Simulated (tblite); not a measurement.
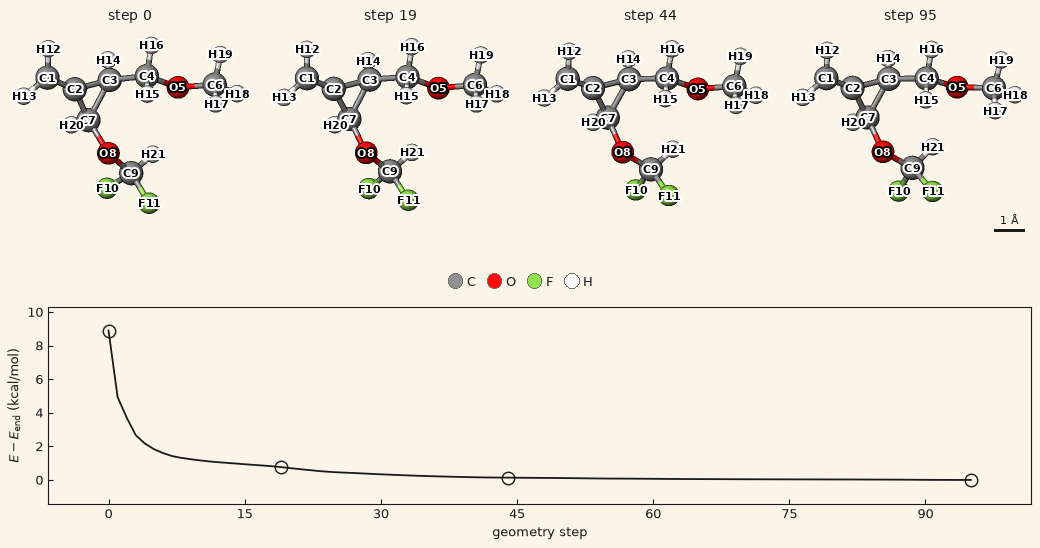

Frames of a relaxation of C₇H₁₀F₂O₂, marked on the history of the run. Style: ball-and-stick. Shown at a tilt.

Method: GFN2-xTB geometry optimisation, gas phase in tblite 0.8.0. 

**Describe the path.**

The atom that moves furthest after the best rigid fit is F11 (0.55 Å). By element the largest moves are F 0.55 Å, H 0.31 Å, C 0.25 Å, O 0.22 Å. Near-neighbour distances that change, for instance: O8–C9 1.421 → 1.352 Å, C2–C3 1.417 → 1.469 Å, C3–C7 1.573 → 1.530 Å, C4–O5 1.446 → 1.413 Å. Among the angles between lasting bonds that change: C2–C7–H20 114.3° → 119.6°, C2–C7–O8 122.5° → 117.7°, C3–C2–C7 67.3° → 62.8°. The energy falls by 8.89 kcal/mol in 95 geometry steps. Cost: 0.77 s on 1 thread of Arm Neoverse V1, on a shared host. From step 0 to 19: H20 moves most (0.15 Å), energy −8.13 kcal/mol. From step 19 to 44: F11 moves most (0.27 Å), energy −0.63 kcal/mol. From step 44 to 95: H17 moves most (0.23 Å), energy −0.14 kcal/mol.

```csv
step,"E − E(0), kcal/mol"
0,0.00
1,-3.96
2,-5.18
3,-6.23
4,-6.72
5,-7.06
6,-7.29
7,-7.47
8,-7.58
9,-7.65
10,-7.72
14,-7.91
19,-8.13
23,-8.35
28,-8.50
32,-8.60
37,-8.69
41,-8.74
46,-8.76
50,-8.78
55,-8.81
59,-8.82
64,-8.84
68,-8.85
73,-8.85
77,-8.86
82,-8.86
86,-8.87
91,-8.89
95,-8.89
```
